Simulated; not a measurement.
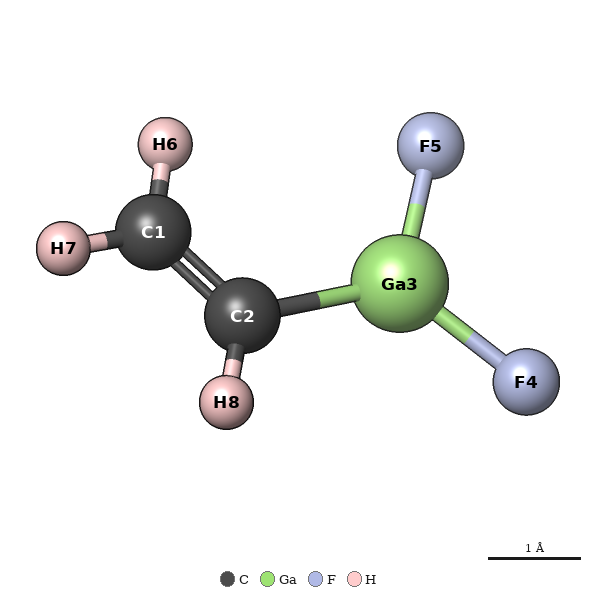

Atoms carry their numbers in the input. Computed geometry: PBE0-D4/def2-TZVP optimisation.

Give the bond lengths.

```tsv
bond	length (Å)
C1–C2	1.330
C1–H6	1.086
C1–H7	1.087
C2–Ga3	1.920
C2–H8	1.086
Ga3–F4	1.744
Ga3–F5	1.747
```

Cost: a run of the PBE0-D4/def2-TZVP relaxation behind this (8 atoms in its input) needed 14 s (wall time) on 4 threads of Intel Xeon 6975P-C. The host was shared, and the program was a development build.
